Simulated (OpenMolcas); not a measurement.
# triplet SiO2: a chain of runs

We compute a single-point energy (UHF/STO-3G), then the energy (CASSCF(4,4)/STO-3G), then a single-point energy (CASPT2(4,4)/STO-3G), then the energy (SC-NEVPT2(4,4)/STO-3G), then the energy (MRCI(4,4)/STO-3G) of triplet SiO2. 

Program for the calculation: OpenMolcas 26.06.

3 further runs of the same task are left out: 1 for a known fault of the program, 2 set aside as unsound or not needed.

### Step 1. Starting point

SiO2: 3 atoms, total charge 0, spin state triplet. SMILES of the parent species: `O=[Si]=O`. Geometry: relaxed at GFN2-xTB. That shape belongs to the parent species and isn't relaxed for this state.

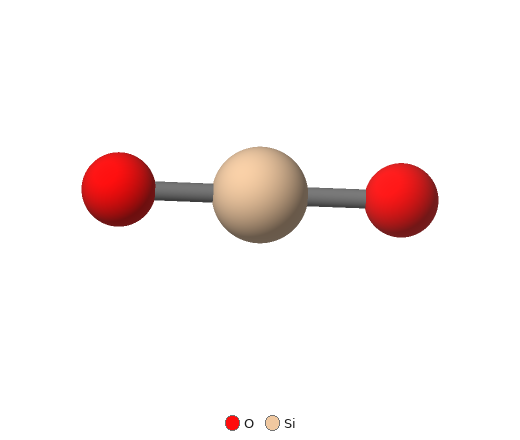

Viewed from a chosen angle; oxygen red, silicon light orange.

### Step 2. A single-point energy at UHF/STO-3G (run 1)

step1.inp reads:

```
&gateway
baslib=$CurrDir
coord
3
angstrom
O        0.691230       1.217290       0.513740
Si      -0.000730       0.000440      -0.000160
O       -0.690510      -1.217740      -0.513580
basis=STO-3G
group=NoSym
&seward
&scf
uhf
spin=3
scramble=0.25
prorbitals=1 1
```

The basis set STO-3G is read from a file made from the Basis Set Exchange's data (not shown).

The run is started by

```sh
$ export MOLCAS_MEM=1860
$ pymolcas step1.inp > step1.log
```

The log of the run:

```text
--- Start Module: gateway ---
[...]
--- Stop Module: gateway /rc=_RC_ALL_IS_WELL_ ---
--- Start Module: seward ---
[...]
      Basis functions           19
--- Stop Module: seward /rc=_RC_ALL_IS_WELL_ ---
--- Start Module: scf ---
[...]
       Convergence after 188 Iterations
[...]
::    Total SCF energy                               -433.0494975219
[...]
      Total spin, S                                     1.1203457512
[...]
      Total electronic charge=   30.000000
      Total            charge=   -0.000000
[...]
      Dipole Moment (debye):
      Origin of the operator (angstrom)=   -0.0001    0.0001   -0.0000
                   X=  1.7265E-01               Y= -1.0191E-01               Z=  1.0011E-02           Total=  2.0073E-01
      Quadrupole Moment (debye*angstrom):
[...]
--- Stop Module: scf /rc=_RC_ALL_IS_WELL_ ---
[...]
```

Run time: 5.7 s. Hardware: 1 thread of Arm Neoverse V1, shared host; peak memory 0.37 GiB.

### Step 3. The energy at CASSCF(4,4)/STO-3G (run 2)

step2.inp reads:

```
* O2Si CASSCF

&GATEWAY
  BasLib=$CurrDir
  Coord
  3
  angstrom
  O        0.691230       1.217290       0.513740
  Si      -0.000730       0.000440      -0.000160
  O       -0.690510      -1.217740      -0.513580
  Basis=STO-3G
  Group=NoSym

&SEWARD

&RASSCF
  FileOrb=$CurrDir/step1.UnaOrb
  Spin=3
  Nactel=4 0 0
  Inactive=13
  Ras2=4
  OrbListing=Nothing
```

The basis set STO-3G is read from a file made from the Basis Set Exchange's data (not shown).

The run is started by

```sh
$ export MOLCAS_MEM=1860
$ pymolcas step2.inp > step2.log
```

The log of the run:

```text
--- Start Module: gateway ---
[...]
--- Stop Module: gateway /rc=_RC_ALL_IS_WELL_ ---
--- Start Module: seward ---
[...]
      Basis functions           19
--- Stop Module: seward /rc=_RC_ALL_IS_WELL_ ---
--- Start Module: rasscf ---
[...]
      Number of active orbitals                  4
[...]
      Spin quantum number                      1.0
[...]
      Active orbitals                            4
[...]
      Number of CSFs                            15
[...]
      Number of root(s) required                 1
[...]
      Convergence after 15 iterations
[...]
      printout of CI-coefficients larger than  0.05 for root  1
      energy=    -433.081702
      conf/sym  1111     Coeff  Weight
             1  2uu0  -0.91894 0.84444
             4  u20u  -0.18759 0.03519
             6  uduu  -0.19315 0.03731
            10  uuud   0.10835 0.01174
            12  u02u   0.18759 0.03519
            15  0uu2   0.18798 0.03534
      Natural orbitals and occupation numbers for root  1
      sym 1:   1.809109   1.000000   1.000000   0.190891
      ************************************************************************************************************************
      *                                                    Final results                                                     *
[...]
::    RASSCF root number  1 Total energy:   -433.08170241
[...]
      Total electronic charge=   30.000000
      Total            charge=   -0.000000
[...]
      Dipole Moment (debye):
      Origin of the operator (angstrom)=   -0.0001    0.0001   -0.0000
                   X=  5.9086E-03               Y= -4.4833E-03               Z=  3.2839E-03           Total=  8.1114E-03
      Quadrupole Moment (debye*angstrom):
[...]
--- Stop Module: rasscf /rc=_RC_ALL_IS_WELL_ ---
[...]
```

Wall time 1.9 s (1 thread of Arm Neoverse V1, shared host); peak memory 0.37 GiB.

### Step 4. The energy at CASPT2(4,4)/STO-3G (run 3)

step3.input reads:

```
&gateway
 baslib = $CurrDir
 coord
 3
 angstrom
 O        0.691230       1.217290       0.513740
 Si      -0.000730       0.000440      -0.000160
 O       -0.690510      -1.217740      -0.513580
 basis = STO-3G
 group = NoSym

&seward

&rasscf
 fileorb = $CurrDir/step2.RasOrb
 spin = 3
 nactel = 4 0 0
 inactive = 13
 ras2 = 4
 orblisting = Nothing

&caspt2
 imaginary = 0.1
 frozen = 7
```

The basis set STO-3G is read from a file made from the Basis Set Exchange's data (not shown).

The run is started by

```sh
$ export MOLCAS_MEM=1860
$ pymolcas step3.input > step3.log
```

The log of the run:

```text
--- Start Module: gateway ---
[...]
--- Stop Module: gateway /rc=_RC_ALL_IS_WELL_ ---
[...]
      Basis functions           19
[...]
--- Start Module: rasscf ---
[...]
      Number of active orbitals                  4
[...]
      Spin quantum number                      1.0
[...]
      Active orbitals                            4
[...]
      Number of CSFs                            15
[...]
      Number of root(s) required                 1
[...]
      Convergence after  4 iterations
[...]
      printout of CI-coefficients larger than  0.05 for root  1
      energy=    -433.081702
      conf/sym  1111     Coeff  Weight
             1  2uu0  -0.91894 0.84444
             4  u20u  -0.11810 0.01395
             6  uduu  -0.25219 0.06360
             9  uudu  -0.13033 0.01698
            10  uuud   0.10835 0.01174
            12  u02u   0.11810 0.01395
[...]
      Natural orbitals and occupation numbers for root  1
      sym 1:   1.809109   1.000000   1.000000   0.190891
      ************************************************************************************************************************
      *                                                    Final results                                                     *
[...]
::    RASSCF root number  1 Total energy:   -433.08170241
[...]
      Total electronic charge=   30.000000
      Total            charge=   -0.000000
[...]
      Dipole Moment (debye):
      Origin of the operator (angstrom)=   -0.0001    0.0001   -0.0000
                   X=  5.8923E-03               Y= -4.4741E-03               Z=  3.2859E-03           Total=  8.0953E-03
      Quadrupole Moment (debye*angstrom):
[...]
--- Stop Module: rasscf /rc=_RC_ALL_IS_WELL_ ---
--- Start Module: caspt2 ---
[...]
 ###    WARNING: User changed nr of frozen orbitals.                         ###
 ###############################################################################
[...]
      E2 (Variational):          -0.1035786139
      Total energy:            -433.1852810263
[...]
      Reference weight:           0.93218
[...]
::    CASPT2 Root  1     Total energy:   -433.18528103
[...]
--- Stop Module: caspt2 /rc=_RC_ALL_IS_WELL_ ---
[...]
```

Run time: 1.8 s. Hardware: 1 thread of Arm Neoverse V1, shared host; peak memory 0.37 GiB.

### Step 5. A single-point energy at SC-NEVPT2(4,4)/STO-3G (run 4)

step4.input reads:

```
>>> EXPORT MOLCAS_PRINT=2

&GATEWAY
  BasLib=$CurrDir
  Coord
  3
  angstrom
  O        0.691230       1.217290       0.513740
  Si      -0.000730       0.000440      -0.000160
  O       -0.690510      -1.217740      -0.513580
  Basis=STO-3G
  Group=NoSym

&SEWARD

&RASSCF
  FileOrb=$CurrDir/step2.RasOrb
  Spin=3
  Nactel=4 0 0
  Inactive=13
  Ras2=4
  OrbListing=Nothing

&CASPT2
  SC-NEVPT2
  Frozen=7
```

The basis set STO-3G is read from a file made from the Basis Set Exchange's data (not shown).

The run is started by

```sh
$ export MOLCAS_MEM=1860
$ pymolcas step4.input > step4.log
```

The log of the run:

```text
--- Start Module: gateway ---
[...]
--- Stop Module: gateway /rc=_RC_ALL_IS_WELL_ ---
[...]
      Basis functions           19
[...]
--- Start Module: rasscf ---
[...]
      Number of active orbitals                  4
[...]
      Spin quantum number                      1.0
[...]
      Active orbitals                            4
[...]
      Number of CSFs                            15
[...]
      Number of root(s) required                 1
[...]
      Convergence after  4 iterations
[...]
      printout of CI-coefficients larger than  0.05 for root  1
      energy=    -433.081702
      conf/sym  1111     Coeff  Weight
             1  2uu0  -0.91894 0.84444
             4  u20u  -0.11810 0.01395
             6  uduu  -0.25219 0.06360
             9  uudu  -0.13033 0.01698
            10  uuud   0.10835 0.01174
            12  u02u   0.11810 0.01395
[...]
      Natural orbitals and occupation numbers for root  1
      sym 1:   1.809109   1.000000   1.000000   0.190891
      ************************************************************************************************************************
      *                                                    Final results                                                     *
[...]
::    RASSCF root number  1 Total energy:   -433.08170241
[...]
      Total electronic charge=   30.000000
      Total            charge=   -0.000000
[...]
      Dipole Moment (debye):
      Origin of the operator (angstrom)=   -0.0001    0.0001   -0.0000
                   X=  5.8923E-03               Y= -4.4741E-03               Z=  3.2859E-03           Total=  8.0953E-03
      Quadrupole Moment (debye*angstrom):
[...]
--- Stop Module: rasscf /rc=_RC_ALL_IS_WELL_ ---
--- Start Module: caspt2 ---
[...]
 ###    WARNING: User changed nr of frozen orbitals.                         ###
 ###############################################################################
[...]
      E2 (Variational):          -0.0992717620
[...]
      E2 (Variational):          -0.0984141779
      Total energy:            -433.1801165903
[...]
      Reference weight:           0.94023
[...]
::    SC-NEVPT2 Root  1     Total energy:   -433.18011659
[...]
--- Stop Module: caspt2 /rc=_RC_ALL_IS_WELL_ ---
[...]
```

It took 1.7 s on 1 thread of Arm Neoverse V1, shared host; peak memory 0.37 GiB.

### Step 6. The energy at MRCI(4,4)/STO-3G (run 5)

step5.input reads:

```
* O2Si MRCI
>>> EXPORT MOLCAS_PRINT=2

&GATEWAY
 BASLIB=$CurrDir
 COORD
 3
 angstrom
 O        0.691230       1.217290       0.513740
 Si      -0.000730       0.000440      -0.000160
 O       -0.690510      -1.217740      -0.513580
 BASIS=STO-3G
 GROUP=NoSym

&SEWARD

&RASSCF
 FILEORB=$CurrDir/step2.RasOrb
 SPIN=3
 NACTEL=4 0 0
 INACTIVE=13
 RAS2=4
 ORBLISTING=Nothing

&MOTRA
 LUMORB
 FROZEN=7

&GUGA
 ELECTRONS=16
 SPIN=3
 INACTIVE=6
 ACTIVE=4
 CIALL=1

&MRCI
 SDCI
```

The basis set STO-3G is read from a file made from the Basis Set Exchange's data (not shown).

The run is started by

```sh
$ export MOLCAS_MEM=1860
$ pymolcas step5.input > step5.log
```

The log of the run:

```text
--- Start Module: gateway ---
[...]
--- Stop Module: gateway /rc=_RC_ALL_IS_WELL_ ---
[...]
      Basis functions           19
[...]
      Number of active orbitals                  4
[...]
      Spin quantum number                      1.0
[...]
      Active orbitals                            4
[...]
      Number of CSFs                            15
[...]
      Number of root(s) required                 1
[...]
      Convergence after  4 iterations
[...]
      printout of CI-coefficients larger than  0.05 for root  1
      energy=    -433.081702
      conf/sym  1111     Coeff  Weight
             1  2uu0  -0.91894 0.84444
             4  u20u  -0.11810 0.01395
             6  uduu  -0.25219 0.06360
             9  uudu  -0.13033 0.01698
            10  uuud   0.10835 0.01174
            12  u02u   0.11810 0.01395
[...]
      Natural orbitals and occupation numbers for root  1
      sym 1:   1.809109   1.000000   1.000000   0.190891
      ************************************************************************************************************************
      *                                                    Final results                                                     *
[...]
::    RASSCF root number  1 Total energy:   -433.08170241
[...]
      Dipole Moment (debye):
      Origin of the operator (angstrom)=   -0.0001    0.0001   -0.0000
                   X=  5.8923E-03               Y= -4.4741E-03               Z=  3.2859E-03           Total=  8.0953E-03
      Quadrupole Moment (debye*angstrom):
[...]
      *** WARNING: Default frozen orbitals is overwritten by user input.
      *** Default values:   4
[...]
--- Start Module: guga ---
[...]
--- Stop Module: guga /rc=_RC_ALL_IS_WELL_ ---
--- Start Module: mrci ---
[...]
       (But an ACPF correction will be computed)
       USE THE DEFAULT ACPF G-VALUE GFAC=  0.12500000000000000
[...]
                      CI ENERGY:  -433.20613548
[...]
                ACPF CORRECTION:    -0.01640966
[...]
      Total electronic charge=   30.000000
      Total            charge=    0.000000
[...]
     ACPF CORRECTION:     -0.01640966
[...]
  CI State   1     Total energy:   -433.20613548     QDav:     -0.01911399     QACPF:     -0.01640966
[...]
--- Stop Module: mrci /rc=_RC_ALL_IS_WELL_ ---
[...]
```

It took 3.6 s on 1 thread of Arm Neoverse V1, shared host; peak memory 0.37 GiB.

### Step 7. Results

| quantity | value |
| --- | --- |
| run 1, UHF/STO-3G: total energy | -433.04950 Eh |
| run 1, UHF/STO-3G: dipole moment | 0.20 D |
| run 1, UHF/STO-3G: HOMO energy (highest over α and β) | -2.97 eV |
| run 1, UHF/STO-3G: LUMO energy (lowest over α and β) | 7.60 eV |
| run 1, UHF/STO-3G: ⟨S²⟩ | 2.376 |
| run 2, CASSCF(4,4)/STO-3G: total energy | -433.08170 Eh |
| run 2, CASSCF(4,4)/STO-3G: dipole moment (CASSCF density) | 0.01 D |
| run 3, CASPT2(4,4)/STO-3G: total energy | -433.18528 Eh |
| run 3, CASPT2(4,4)/STO-3G: dipole moment (CASSCF density) | 0.01 D |
| run 4, SC-NEVPT2(4,4)/STO-3G: total energy | -433.18012 Eh |
| run 4, SC-NEVPT2(4,4)/STO-3G: dipole moment (CASSCF density) | 0.01 D |
| run 5, MRCI(4,4)/STO-3G: total energy | -433.20614 Eh |
| run 5, MRCI(4,4)/STO-3G: dipole moment (CASSCF density) | 0.01 D |

In words: ⟨S²⟩ (run 1, UHF/STO-3G) is 2.38 where a pure triplet has 2.00: the reference is spin-contaminated. The shape has a centre of inversion, so the dipole (run 1, UHF/STO-3G) should vanish: the solution has broken the symmetry. Mulliken charges (run 1, UHF/STO-3G) run from -0.33 on O1 to +0.65 on Si2. Mulliken charges (run 2, CASSCF(4,4)/STO-3G) run from -0.35 on O3 to +0.69 on Si2. Mulliken charges (run 3, CASPT2(4,4)/STO-3G) of the CASSCF density run from -0.35 on O3 to +0.69 on Si2. Mulliken charges (run 4, SC-NEVPT2(4,4)/STO-3G) of the CASSCF density run from -0.35 on O3 to +0.69 on Si2; they depend strongly on the basis.
